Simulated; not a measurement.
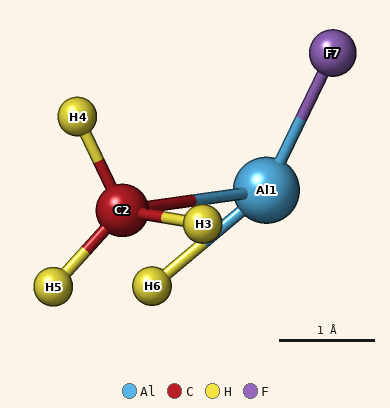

The input geometry (ball-and-stick view, seen at a tilt; atoms are numbered from 1 in the order of the input). Sticks mark near contacts. Bond lengths as drawn: Al–C 2.18 Å, Al–F 1.67 Å, Al–H 1.57 Å and C–H 1.10 to 1.12 Å.

Molecular dynamics of CH4AlF (part 1 of 3)

- system: CH4AlF
- method: RKS B3LYP/def2-SVP

It belongs to a series of runs on one base structure; here: dynamics from the highest image of the converged band. Figures and captions count atoms from 1; the log counts them from 0 in places.

Input:
```yaml
crystal:
  periodic: [false, false, false]
  atoms:
    - { symbol: Al, position_ang: [0.316211, 0.247893, -0.352486] }
    - { symbol: C, position_ang: [1.215365, -0.015751, 1.612756] }
    - { symbol: H, position_ang: [0.287574, 0.447907, 2.022797] }
    - { symbol: H, position_ang: [1.243738, -1.100133, 1.821552] }
    - { symbol: H, position_ang: [2.071802, 0.487446, 2.08456] }
    - { symbol: H, position_ang: [1.725813, 0.76714, 0.105694] }
    - { symbol: F, position_ang: [-0.953204, -0.834503, -0.243872] }
basis:
  gaussian: { orbitals: def2-SVP }
hamiltonian:
  xc: b3lyp
md:
  timestep: 0.5
  n_steps: 200
  ensemble: nve
  temperature: 300.0
  initial_velocities: maxwell_boltzmann
  seed: 2745
```

Hardware: 1 thread of Arm Neoverse V2, 24 GiB of memory available, shared host.

Command:
```bash
dft run input.yaml --threads 1 --pin off --max-ram 2048MiB --backend cpu --events-out ev --progress --plain --runs-dir out
```

Output:
```
Engine: dft, aarch64-unknown-linux-gnu
Functional definition: B3LYP
  parameter a0 = 0.2
  parameter ax = 0.72
  parameter ac = 0.81
  exchange = (1 - a0 - ax)*slater_x + ax*b88_x + a0*exact_x
  correlation = (1 - ac)*vwn_rpa_c + ac*lyp_c
687 factors; integrals over basis functions are off by at most 3.8e-4 eV
mean field evaluation 1: about -10399.5103 eV, gradient 6.4e1 eV
mean field evaluation 2: about -10375.5730 eV, gradient 1.0e2 eV
mean field evaluation 4: about -10409.4677 eV, gradient 1.4e1 eV
mean field evaluation 8: about -10410.0719 eV, gradient 1.3e-1 eV
mean field evaluation 16: about -10410.0720 eV, gradient 9.1e-6 eV
mean field -10410.07199821 eV, -382.5630897338 hartree, gradient 9.1e-6 eV, S^2 0.000000; 0 other end points of the search recorded, 0 dependent functions left out
the calculation of the forces begins
reference -10410.07221858 eV, -382.5630978323 hartree; 16, 16 occupied and 50, 50 virtual orbitals, 687 factors
md step     0: t =     0.00 fs  T =   300.0 K  F+E_penalty+E_count = -10410.07199821 eV  E_kin = 0.193890 eV  conserved = -10409.87810821 eV  (25 SCF iters)
these checks for a lower state are left out or cut short: starts, cluster_reference, orbital_swaps, neighbouring_geometries, increment
687 factors; integrals over basis functions are off by at most 3.7e-4 eV
mean field -10410.06893876 eV, -382.5629773014 hartree, gradient 1.9e-5 eV, S^2 0.000000; 0 other end points of the search recorded, 0 dependent functions left out
the calculation of the forces begins
reference -10410.06915905 eV, -382.5629853966 hartree; 16, 16 occupied and 50, 50 virtual orbitals, 687 factors
md step     1: t =     0.50 fs  T =   295.3 K  F+E_penalty+E_count = -10410.06893876 eV  E_kin = 0.190872 eV  conserved = -10409.87806714 eV  (25 SCF iters)
[... from here on the SCF iterations and repeated set-up lines of each step are left out, up to the last step ...]
md step     2: t =     1.00 fs  T =   282.3 K  F+E_penalty+E_count = -10410.06039999 eV  E_kin = 0.182456 eV  conserved = -10409.87794365 eV  (25 SCF iters)
md step     3: t =     1.50 fs  T =   263.9 K  F+E_penalty+E_count = -10410.04834223 eV  E_kin = 0.170574 eV  conserved = -10409.87776848 eV  (25 SCF iters)
md step     4: t =     2.00 fs  T =   244.4 K  F+E_penalty+E_count = -10410.03553488 eV  E_kin = 0.157953 eV  conserved = -10409.87758152 eV  (25 SCF iters)
md step     5: t =     2.50 fs  T =   228.2 K  F+E_penalty+E_count = -10410.02493073 eV  E_kin = 0.147511 eV  conserved = -10409.87741983 eV  (25 SCF iters)
md step     6: t =     3.00 fs  T =   219.4 K  F+E_penalty+E_count = -10410.01908840 eV  E_kin = 0.141782 eV  conserved = -10409.87730592 eV  (24 SCF iters)
md step     7: t =     3.50 fs  T =   220.6 K  F+E_penalty+E_count = -10410.01981540 eV  E_kin = 0.142573 eV  conserved = -10409.87724224 eV  (25 SCF iters)
md step     8: t =     4.00 fs  T =   233.5 K  F+E_penalty+E_count = -10410.02812656 eV  E_kin = 0.150915 eV  conserved = -10409.87721155 eV  (25 SCF iters)
md step     9: t =     4.50 fs  T =   258.9 K  F+E_penalty+E_count = -10410.04451954 eV  E_kin = 0.167339 eV  conserved = -10409.87718100 eV  (25 SCF iters)
md step    10: t =     5.00 fs  T =   297.7 K  F+E_penalty+E_count = -10410.06949381 eV  E_kin = 0.192384 eV  conserved = -10409.87711016 eV  (25 SCF iters)
md step    11: t =     5.50 fs  T =   351.6 K  F+E_penalty+E_count = -10410.10419507 eV  E_kin = 0.227236 eV  conserved = -10409.87695917 eV  (24 SCF iters)
md step    12: t =     6.00 fs  T =   424.5 K  F+E_penalty+E_count = -10410.15105630 eV  E_kin = 0.274360 eV  conserved = -10409.87669627 eV  (25 SCF iters)
md step    13: t =     6.50 fs  T =   523.0 K  F+E_penalty+E_count = -10410.21430280 eV  E_kin = 0.337994 eV  conserved = -10409.87630891 eV  (25 SCF iters)
md step    14: t =     7.00 fs  T =   656.6 K  F+E_penalty+E_count = -10410.30016078 eV  E_kin = 0.424343 eV  conserved = -10409.87581798 eV  (25 SCF iters)
md step    15: t =     7.50 fs  T =   837.5 K  F+E_penalty+E_count = -10410.41656825 eV  E_kin = 0.541269 eV  conserved = -10409.87529928 eV  (25 SCF iters)
md step    16: t =     8.00 fs  T =  1078.7 K  F+E_penalty+E_count = -10410.57209243 eV  E_kin = 0.697169 eV  conserved = -10409.87492368 eV  (24 SCF iters)
md step    17: t =     8.50 fs  T =  1390.2 K  F+E_penalty+E_count = -10410.77350762 eV  E_kin = 0.898473 eV  conserved = -10409.87503443 eV  (24 SCF iters)
md step    18: t =     9.00 fs  T =  1771.2 K  F+E_penalty+E_count = -10411.02097122 eV  E_kin = 1.144703 eV  conserved = -10409.87626864 eV  (24 SCF iters)
md step    19: t =     9.50 fs  T =  2196.4 K  F+E_penalty+E_count = -10411.29919179 eV  E_kin = 1.419543 eV  conserved = -10409.87964846 eV  (24 SCF iters)
md step    20: t =    10.00 fs  T =  2595.3 K  F+E_penalty+E_count = -10411.56372727 eV  E_kin = 1.677359 eV  conserved = -10409.88636874 eV  (23 SCF iters)
md step    21: t =    10.50 fs  T =  2832.1 K  F+E_penalty+E_count = -10411.72691612 eV  E_kin = 1.830411 eV  conserved = -10409.89650524 eV  (23 SCF iters)
md step    22: t =    11.00 fs  T =  2723.4 K  F+E_penalty+E_count = -10411.66536589 eV  E_kin = 1.760120 eV  conserved = -10409.90524601 eV  (24 SCF iters)
md step    23: t =    11.50 fs  T =  2173.0 K  F+E_penalty+E_count = -10411.30343449 eV  E_kin = 1.404427 eV  conserved = -10409.89900762 eV  (24 SCF iters)
md step    24: t =    12.00 fs  T =  1441.1 K  F+E_penalty+E_count = -10410.80174780 eV  E_kin = 0.931402 eV  conserved = -10409.87034564 eV  (24 SCF iters)
md step    25: t =    12.50 fs  T =  1160.5 K  F+E_penalty+E_count = -10410.60267901 eV  E_kin = 0.750016 eV  conserved = -10409.85266260 eV  (23 SCF iters)
md step    26: t =    13.00 fs  T =  1665.9 K  F+E_penalty+E_count = -10410.95172627 eV  E_kin = 1.076674 eV  conserved = -10409.87505180 eV  (23 SCF iters)
md step    27: t =    13.50 fs  T =  2531.4 K  F+E_penalty+E_count = -10411.53644470 eV  E_kin = 1.636029 eV  conserved = -10409.90041572 eV  (23 SCF iters)
md step    28: t =    14.00 fs  T =  3168.4 K  F+E_penalty+E_count = -10411.95085041 eV  E_kin = 2.047721 eV  conserved = -10409.90312981 eV  (24 SCF iters)
md step    29: t =    14.50 fs  T =  3390.8 K  F+E_penalty+E_count = -10412.08579571 eV  E_kin = 2.191450 eV  conserved = -10409.89434589 eV  (24 SCF iters)
md step    30: t =    15.00 fs  T =  3308.6 K  F+E_penalty+E_count = -10412.02432123 eV  E_kin = 2.138379 eV  conserved = -10409.88594238 eV  (24 SCF iters)
md step    31: t =    15.50 fs  T =  3078.3 K  F+E_penalty+E_count = -10411.87051768 eV  E_kin = 1.989532 eV  conserved = -10409.88098597 eV  (24 SCF iters)
md step    32: t =    16.00 fs  T =  2803.8 K  F+E_penalty+E_count = -10411.69073265 eV  E_kin = 1.812075 eV  conserved = -10409.87865771 eV  (24 SCF iters)
md step    33: t =    16.50 fs  T =  2537.0 K  F+E_penalty+E_count = -10411.51730940 eV  E_kin = 1.639652 eV  conserved = -10409.87765742 eV  (24 SCF iters)
md step    34: t =    17.00 fs  T =  2301.4 K  F+E_penalty+E_count = -10411.36451772 eV  E_kin = 1.487381 eV  conserved = -10409.87713664 eV  (23 SCF iters)
md step    35: t =    17.50 fs  T =  2109.5 K  F+E_penalty+E_count = -10411.24004586 eV  E_kin = 1.363339 eV  conserved = -10409.87670683 eV  (24 SCF iters)
md step    36: t =    18.00 fs  T =  1971.5 K  F+E_penalty+E_count = -10411.15042652 eV  E_kin = 1.274151 eV  conserved = -10409.87627573 eV  (24 SCF iters)
md step    37: t =    18.50 fs  T =  1897.5 K  F+E_penalty+E_count = -10411.10227517 eV  E_kin = 1.226373 eV  conserved = -10409.87590229 eV  (25 SCF iters)
md step    38: t =    19.00 fs  T =  1896.4 K  F+E_penalty+E_count = -10411.10134856 eV  E_kin = 1.225663 eV  conserved = -10409.87568538 eV  (23 SCF iters)
md step    39: t =    19.50 fs  T =  1973.3 K  F+E_penalty+E_count = -10411.15105109 eV  E_kin = 1.275368 eV  conserved = -10409.87568288 eV  (24 SCF iters)
md step    40: t =    20.00 fs  T =  2128.6 K  F+E_penalty+E_count = -10411.25156826 eV  E_kin = 1.375688 eV  conserved = -10409.87588074 eV  (24 SCF iters)
md step    41: t =    20.50 fs  T =  2357.8 K  F+E_penalty+E_count = -10411.40008327 eV  E_kin = 1.523862 eV  conserved = -10409.87622139 eV  (24 SCF iters)
md step    42: t =    21.00 fs  T =  2653.5 K  F+E_penalty+E_count = -10411.59166157 eV  E_kin = 1.714986 eV  conserved = -10409.87667551 eV  (23 SCF iters)
md step    43: t =    21.50 fs  T =  3005.5 K  F+E_penalty+E_count = -10411.81975997 eV  E_kin = 1.942432 eV  conserved = -10409.87732766 eV  (23 SCF iters)
md step    44: t =    22.00 fs  T =  3398.8 K  F+E_penalty+E_count = -10412.07512260 eV  E_kin = 2.196658 eV  conserved = -10409.87846418 eV  (23 SCF iters)
md step    45: t =    22.50 fs  T =  3808.1 K  F+E_penalty+E_count = -10412.34182758 eV  E_kin = 2.461157 eV  conserved = -10409.88067069 eV  (23 SCF iters)
md step    46: t =    23.00 fs  T =  4184.6 K  F+E_penalty+E_count = -10412.58935241 eV  E_kin = 2.704499 eV  conserved = -10409.88485300 eV  (22 SCF iters)
md step    47: t =    23.50 fs  T =  4439.9 K  F+E_penalty+E_count = -10412.76127001 eV  E_kin = 2.869526 eV  conserved = -10409.89174421 eV  (23 SCF iters)
md step    48: t =    24.00 fs  T =  4440.9 K  F+E_penalty+E_count = -10412.76991286 eV  E_kin = 2.870148 eV  conserved = -10409.89976463 eV  (22 SCF iters)
md step    49: t =    24.50 fs  T =  4067.5 K  F+E_penalty+E_count = -10412.52971404 eV  E_kin = 2.628819 eV  conserved = -10409.90089513 eV  (23 SCF iters)
md step    50: t =    25.00 fs  T =  3395.9 K  F+E_penalty+E_count = -10412.07811765 eV  E_kin = 2.194782 eV  conserved = -10409.88333561 eV  (23 SCF iters)
md step    51: t =    25.50 fs  T =  2868.4 K  F+E_penalty+E_count = -10411.71152102 eV  E_kin = 1.853815 eV  conserved = -10409.85770639 eV  (24 SCF iters)
md step    52: t =    26.00 fs  T =  2988.1 K  F+E_penalty+E_count = -10411.79268688 eV  E_kin = 1.931227 eV  conserved = -10409.86145999 eV  (23 SCF iters)
md step    53: t =    26.50 fs  T =  3682.2 K  F+E_penalty+E_count = -10412.26901750 eV  E_kin = 2.379812 eV  conserved = -10409.88920558 eV  (23 SCF iters)
md step    54: t =    27.00 fs  T =  4387.4 K  F+E_penalty+E_count = -10412.73942726 eV  E_kin = 2.835593 eV  conserved = -10409.90383425 eV  (23 SCF iters)
md step    55: t =    27.50 fs  T =  4709.0 K  F+E_penalty+E_count = -10412.94387744 eV  E_kin = 3.043402 eV  conserved = -10409.90047508 eV  (23 SCF iters)
md step    56: t =    28.00 fs  T =  4626.3 K  F+E_penalty+E_count = -10412.88145838 eV  E_kin = 2.989971 eV  conserved = -10409.89148747 eV  (24 SCF iters)
md step    57: t =    28.50 fs  T =  4291.9 K  F+E_penalty+E_count = -10412.65776551 eV  E_kin = 2.773865 eV  conserved = -10409.88390090 eV  (23 SCF iters)
md step    58: t =    29.00 fs  T =  3861.8 K  F+E_penalty+E_count = -10412.37493450 eV  E_kin = 2.495870 eV  conserved = -10409.87906401 eV  (23 SCF iters)
md step    59: t =    29.50 fs  T =  3443.2 K  F+E_penalty+E_count = -10412.10183447 eV  E_kin = 2.225339 eV  conserved = -10409.87649530 eV  (23 SCF iters)
md step    60: t =    30.00 fs  T =  3095.6 K  F+E_penalty+E_count = -10411.87616648 eV  E_kin = 2.000672 eV  conserved = -10409.87549457 eV  (23 SCF iters)
md step    61: t =    30.50 fs  T =  2843.2 K  F+E_penalty+E_count = -10411.71298086 eV  E_kin = 1.837564 eV  conserved = -10409.87541667 eV  (23 SCF iters)
md step    62: t =    31.00 fs  T =  2688.9 K  F+E_penalty+E_count = -10411.61357674 eV  E_kin = 1.737857 eV  conserved = -10409.87571955 eV  (23 SCF iters)
md step    63: t =    31.50 fs  T =  2626.2 K  F+E_penalty+E_count = -10411.57333753 eV  E_kin = 1.697299 eV  conserved = -10409.87603864 eV  (23 SCF iters)
md step    64: t =    32.00 fs  T =  2647.3 K  F+E_penalty+E_count = -10411.58718844 eV  E_kin = 1.710970 eV  conserved = -10409.87621797 eV  (22 SCF iters)
md step    65: t =    32.50 fs  T =  2747.7 K  F+E_penalty+E_count = -10411.65207099 eV  E_kin = 1.775808 eV  conserved = -10409.87626343 eV  (23 SCF iters)
md step    66: t =    33.00 fs  T =  2925.4 K  F+E_penalty+E_count = -10411.76699061 eV  E_kin = 1.890718 eV  conserved = -10409.87627247 eV  (23 SCF iters)
md step    67: t =    33.50 fs  T =  3180.0 K  F+E_penalty+E_count = -10411.93161018 eV  E_kin = 2.055206 eV  conserved = -10409.87640381 eV  (24 SCF iters)
md step    68: t =    34.00 fs  T =  3507.6 K  F+E_penalty+E_count = -10412.14385962 eV  E_kin = 2.266949 eV  conserved = -10409.87691084 eV  (23 SCF iters)
md step    69: t =    34.50 fs  T =  3895.9 K  F+E_penalty+E_count = -10412.39615223 eV  E_kin = 2.517918 eV  conserved = -10409.87823384 eV  (22 SCF iters)
md step    70: t =    35.00 fs  T =  4313.7 K  F+E_penalty+E_count = -10412.66904553 eV  E_kin = 2.787937 eV  conserved = -10409.88110819 eV  (22 SCF iters)
md step    71: t =    35.50 fs  T =  4695.6 K  F+E_penalty+E_count = -10412.92126251 eV  E_kin = 3.034748 eV  conserved = -10409.88651433 eV  (23 SCF iters)
md step    72: t =    36.00 fs  T =  4925.3 K  F+E_penalty+E_count = -10413.07808083 eV  E_kin = 3.183204 eV  conserved = -10409.89487730 eV  (23 SCF iters)
md step    73: t =    36.50 fs  T =  4841.6 K  F+E_penalty+E_count = -10413.03236961 eV  E_kin = 3.129121 eV  conserved = -10409.90324862 eV  (23 SCF iters)
md step    74: t =    37.00 fs  T =  4330.3 K  F+E_penalty+E_count = -10412.69984942 eV  E_kin = 2.798645 eV  conserved = -10409.90120486 eV  (23 SCF iters)
md step    75: t =    37.50 fs  T =  3546.5 K  F+E_penalty+E_count = -10412.17040029 eV  E_kin = 2.292079 eV  conserved = -10409.87832116 eV  (23 SCF iters)
md step    76: t =    38.00 fs  T =  3028.8 K  F+E_penalty+E_count = -10411.81243897 eV  E_kin = 1.957508 eV  conserved = -10409.85493123 eV  (22 SCF iters)
md step    77: t =    38.50 fs  T =  3231.3 K  F+E_penalty+E_count = -10411.95531899 eV  E_kin = 2.088392 eV  conserved = -10409.86692728 eV  (23 SCF iters)
md step    78: t =    39.00 fs  T =  3931.2 K  F+E_penalty+E_count = -10412.43487975 eV  E_kin = 2.540709 eV  conserved = -10409.89417048 eV  (22 SCF iters)
md step    79: t =    39.50 fs  T =  4547.0 K  F+E_penalty+E_count = -10412.84181714 eV  E_kin = 2.938757 eV  conserved = -10409.90306016 eV  (23 SCF iters)
md step    80: t =    40.00 fs  T =  4783.2 K  F+E_penalty+E_count = -10412.98805018 eV  E_kin = 3.091366 eV  conserved = -10409.89668410 eV  (23 SCF iters)
md step    81: t =    40.50 fs  T =  4688.6 K  F+E_penalty+E_count = -10412.91813907 eV  E_kin = 3.030232 eV  conserved = -10409.88790744 eV  (23 SCF iters)
md step    82: t =    41.00 fs  T =  4418.2 K  F+E_penalty+E_count = -10412.73759897 eV  E_kin = 2.855505 eV  conserved = -10409.88209392 eV  (24 SCF iters)
md step    83: t =    41.50 fs  T =  4091.3 K  F+E_penalty+E_count = -10412.52350299 eV  E_kin = 2.644190 eV  conserved = -10409.87931321 eV  (24 SCF iters)
md step    84: t =    42.00 fs  T =  3768.9 K  F+E_penalty+E_count = -10412.31408424 eV  E_kin = 2.435855 eV  conserved = -10409.87822909 eV  (23 SCF iters)
md step    85: t =    42.50 fs  T =  3476.0 K  F+E_penalty+E_count = -10412.12427739 eV  E_kin = 2.246528 eV  conserved = -10409.87774978 eV  (24 SCF iters)
md step    86: t =    43.00 fs  T =  3223.3 K  F+E_penalty+E_count = -10411.96059032 eV  E_kin = 2.083245 eV  conserved = -10409.87734521 eV  (23 SCF iters)
md step    87: t =    43.50 fs  T =  3020.1 K  F+E_penalty+E_count = -10411.82875761 eV  E_kin = 1.951876 eV  conserved = -10409.87688196 eV  (24 SCF iters)
md step    88: t =    44.00 fs  T =  2876.9 K  F+E_penalty+E_count = -10411.73572225 eV  E_kin = 1.859327 eV  conserved = -10409.87639511 eV  (23 SCF iters)
md step    89: t =    44.50 fs  T =  2805.3 K  F+E_penalty+E_count = -10411.68904124 eV  E_kin = 1.813090 eV  conserved = -10409.87595139 eV  (24 SCF iters)
md step    90: t =    45.00 fs  T =  2816.2 K  F+E_penalty+E_count = -10411.69574600 eV  E_kin = 1.820139 eV  conserved = -10409.87560699 eV  (23 SCF iters)
md step    91: t =    45.50 fs  T =  2918.0 K  F+E_penalty+E_count = -10411.76134634 eV  E_kin = 1.885926 eV  conserved = -10409.87542061 eV  (24 SCF iters)
md step    92: t =    46.00 fs  T =  3115.2 K  F+E_penalty+E_count = -10411.88882865 eV  E_kin = 2.013337 eV  conserved = -10409.87549133 eV  (24 SCF iters)
md step    93: t =    46.50 fs  T =  3405.7 K  F+E_penalty+E_count = -10412.07711471 eV  E_kin = 2.201105 eV  conserved = -10409.87600989 eV  (24 SCF iters)
md step    94: t =    47.00 fs  T =  3776.8 K  F+E_penalty+E_count = -10412.31825696 eV  E_kin = 2.440929 eV  conserved = -10409.87732756 eV  (23 SCF iters)
md step    95: t =    47.50 fs  T =  4196.8 K  F+E_penalty+E_count = -10412.59246515 eV  E_kin = 2.712424 eV  conserved = -10409.88004163 eV  (23 SCF iters)
md step    96: t =    48.00 fs  T =  4603.2 K  F+E_penalty+E_count = -10412.86007867 eV  E_kin = 2.975079 eV  conserved = -10409.88499983 eV  (23 SCF iters)
md step    97: t =    48.50 fs  T =  4887.1 K  F+E_penalty+E_count = -10413.05137038 eV  E_kin = 3.158558 eV  conserved = -10409.89281233 eV  (23 SCF iters)
md step    98: t =    49.00 fs  T =  4892.3 K  F+E_penalty+E_count = -10413.06360123 eV  E_kin = 3.161888 eV  conserved = -10409.90171327 eV  (23 SCF iters)
md step    99: t =    49.50 fs  T =  4479.2 K  F+E_penalty+E_count = -10412.79825807 eV  E_kin = 2.894938 eV  conserved = -10409.90331966 eV  (22 SCF iters)
md step   100: t =    50.00 fs  T =  3719.7 K  F+E_penalty+E_count = -10412.28908004 eV  E_kin = 2.404047 eV  conserved = -10409.88503257 eV  (23 SCF iters)
md step   101: t =    50.50 fs  T =  3082.7 K  F+E_penalty+E_count = -10411.84948279 eV  E_kin = 1.992326 eV  conserved = -10409.85715717 eV  (22 SCF iters)
md step   102: t =    51.00 fs  T =  3124.0 K  F+E_penalty+E_count = -10411.87850536 eV  E_kin = 2.019070 eV  conserved = -10409.85943573 eV  (22 SCF iters)
md step   103: t =    51.50 fs  T =  3802.3 K  F+E_penalty+E_count = -10412.34507547 eV  E_kin = 2.457414 eV  conserved = -10409.88766151 eV  (23 SCF iters)
md step   104: t =    52.00 fs  T =  4544.1 K  F+E_penalty+E_count = -10412.83983363 eV  E_kin = 2.936848 eV  conserved = -10409.90298552 eV  (23 SCF iters)
md step   105: t =    52.50 fs  T =  4933.1 K  F+E_penalty+E_count = -10413.08840577 eV  E_kin = 3.188282 eV  conserved = -10409.90012352 eV  (23 SCF iters)
md step   106: t =    53.00 fs  T =  4930.9 K  F+E_penalty+E_count = -10413.07867350 eV  E_kin = 3.186829 eV  conserved = -10409.89184404 eV  (22 SCF iters)
md step   107: t =    53.50 fs  T =  4670.1 K  F+E_penalty+E_count = -10412.90340507 eV  E_kin = 3.018305 eV  conserved = -10409.88510052 eV  (23 SCF iters)
```

Cost: the B3LYP/def2-SVP dynamics run behind this (7 atoms in its input) took 4 min of wall time on one thread of Arm Neoverse V2. The machine was shared, and the program was a development build.
